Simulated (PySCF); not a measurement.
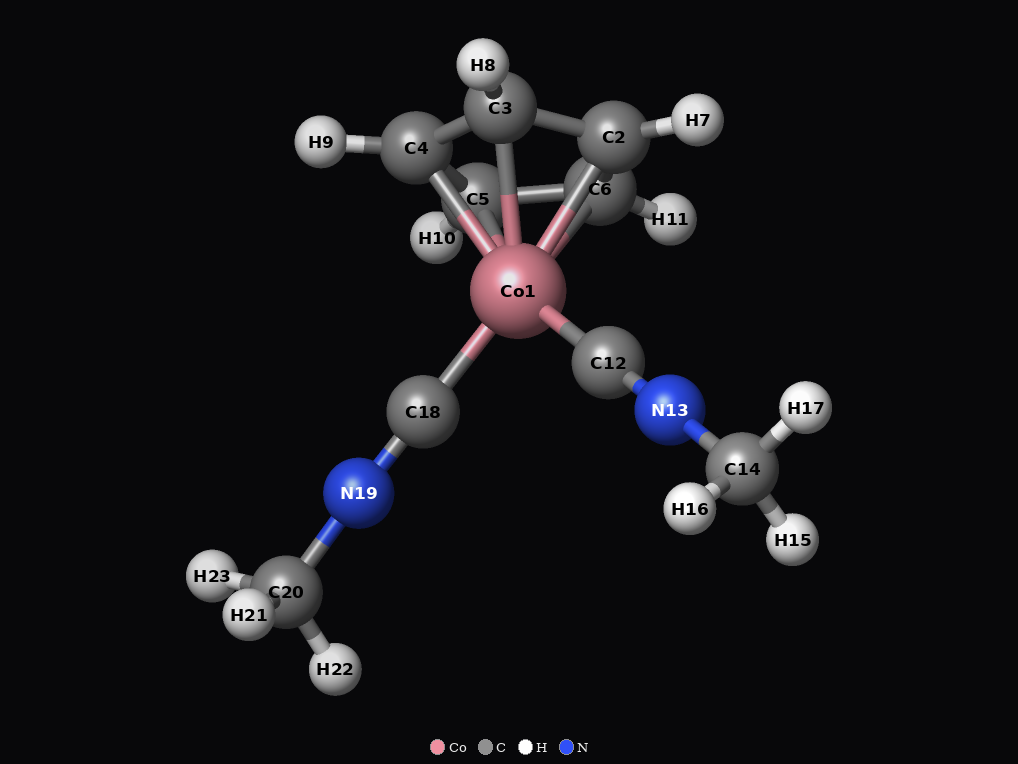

The species is neutral and a spin singlet. Computed geometry: PBE0-D3(BJ)/def2-SVP optimisation. No frequency run is at hand to confirm it as a minimum. Level of theory: delta-SCF UKS SCAN, pcX-2 on the ionised atom (unc-x2c-TZVPall on a metal), pcseg-1 elsewhere, spin-free X2C (PySCF 2.14.0).

Give the core-electron binding energies (to vacuum; p and d levels without spin–orbit splitting) of Co1 2p, C2 1s, C12 1s, N13 1s, C14 1s.

| atom | level | binding energy (eV) |
| --- | --- | --- |
| Co1 | 2p | 788.1 |
| C2 | 1s | 289.5 |
| C12 | 1s | 290.4 |
| N13 | 1s | 404.1 |
| C14 | 1s | 292.4 |

The PySCF run behind this (23 atoms in its input) took 84 s on 2 threads of Intel Xeon 6975P-C, with a peak memory of 1.5 GiB. The host was shared with other jobs, which can slow a run.
